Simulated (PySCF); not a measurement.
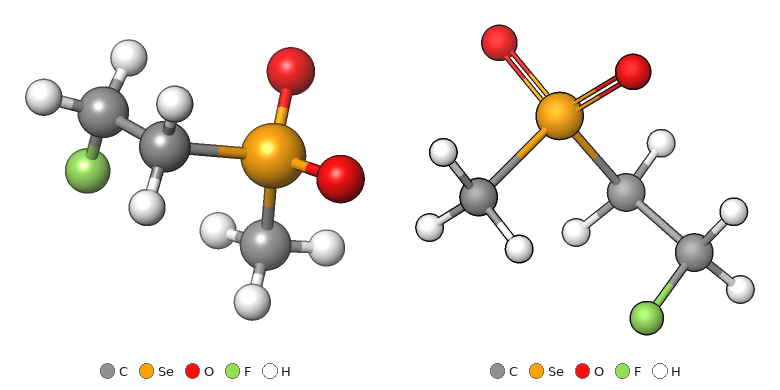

Both panels show the same species.

Computed geometry: GFN2-xTB optimisation. No frequency run is at hand to confirm it as a minimum.

Give the formula.

Answer. C3H7FO2Se, 14 atoms: 3 carbon, 7 hydrogen, 1 fluorine, 2 oxygen and 1 selenium.

Write the SMILES.

Answer. C[Se](=O)(=O)CCF

Give the symmetry (Schoenflies symbol).

Answer. C1.

How many bonds of each kind are drawn?

Answer. 7 C–H, 2 C–Se, 2 O–Se, 1 C–C, 1 C–F.

More results for the same structure follow; atom numbers are the same in all pictures, views and colours differ.

**Shape**

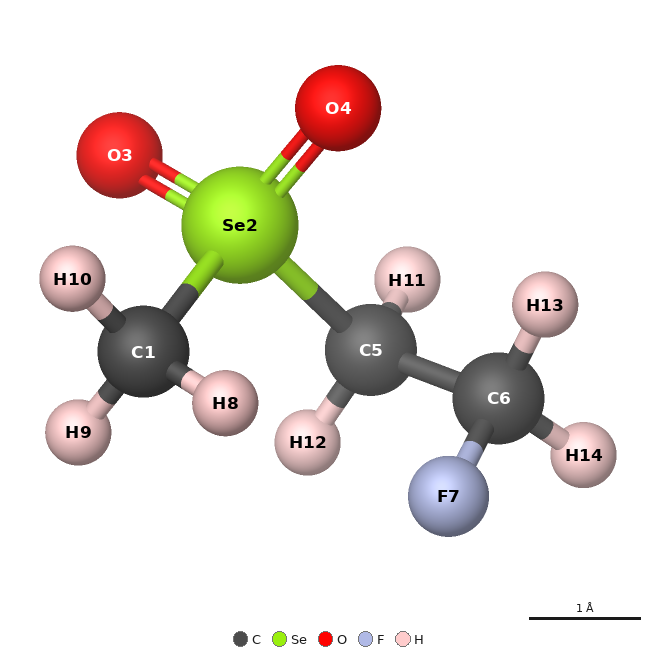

No frequency run is at hand to confirm it as a minimum.

What is the geometry at Se2?

Answer. Se2 has 4 neighbours (C1 at 1.93, O3 at 1.58, O4 at 1.58, C5 at 1.96 Å); the arrangement is tetrahedral.

How are the neighbours of atom 1 arranged?

Answer. C1 has 4 neighbours (Se2 at 1.93, H8 at 1.08, H9 at 1.09, H10 at 1.09 Å); the arrangement is tetrahedral.

What is the geometry at C5?

Answer. C5 has 4 neighbours (Se2 at 1.96, C6 at 1.51, H11 at 1.09, H12 at 1.09 Å); the arrangement is tetrahedral.

How are the neighbours of atom 6 arranged?

Answer. C6 has 4 neighbours (C5 at 1.51, F7 at 1.37, H13 at 1.10, H14 at 1.09 Å); the arrangement is tetrahedral.

What is the dihedral angle C1–Se2–C5–C6?

Answer. 71° in size, that is gauche.

**Quadrupole coupling**

No frequency run is at hand to confirm it as a minimum. Electric field gradients from the ground-state density, B3LYP/pcJ-1 (pcSseg-1 on Se) (PySCF 2.14.0), non-relativistic apart from any core potentials.

Give the largest field-gradient component, the quadrupole coupling constant and the asymmetry for 17O at O3 (Q = −25.6 mb), 17O at O4 (Q = −25.6 mb), 2H at H8 (Q = 2.86 mb), 2H at H9 (Q = 2.86 mb), 2H at H10 (Q = 2.86 mb), 2H at H11 (Q = 2.86 mb).

```csv
atom,V_zz (a.u.),e²qQ/h (MHz),η
O3,1.675,−10.08,0.03
O4,1.641,−9.87,0.06
H8,0.299,0.201,0.04
H9,0.303,0.204,0.05
H10,0.292,0.196,0.05
H11,0.286,0.192,0.03
```

**Electronic properties**

No frequency run is at hand to confirm it as a minimum. Method: B3LYP/pcJ-1 (pcSseg-1 on Se), gas phase (PySCF 2.14.0).

Estimate the HOMO energy (Kohn–Sham orbital).

Answer. −7.80 eV.

Estimate the LUMO energy (Kohn–Sham orbital).

Answer. −0.14 eV.

What is the dipole moment?

Answer. 4.56 D.

**Spin–spin coupling**

No frequency run is at hand to confirm it as a minimum. Method: B3LYP/pcJ-1 (pcSseg-1 on Se) indirect spin-spin coupling, non-relativistic, gas phase (PySCF 2.14.0). Isotopes: 13C, 19F, 1H, 17O.

Give the spin–spin coupling constants of these pairs, with the number of bonds between them: C6/F7, C5/F7, F7/H13, F7/H14, F7/H12, F7/H11.

```
   pair  bonds apart  J (Hz)
 C6, F7            1  −215.8
 C5, F7            2    21.0
F7, H13            2    51.5
F7, H14            2    54.1
F7, H12            3    13.5
F7, H11            3    46.5
```

Density functionals are unreliable for couplings to fluorine, so those rows may be far off.

The geometry is semi-empirical. Around Se such bond lengths and angles can be off by a tenth of an ångström or more and by several degrees, and values that hang on the shape move with them.

The PySCF run behind this (14 atoms in its input) took 2.7 min (wall time) on one thread (processor not recorded).
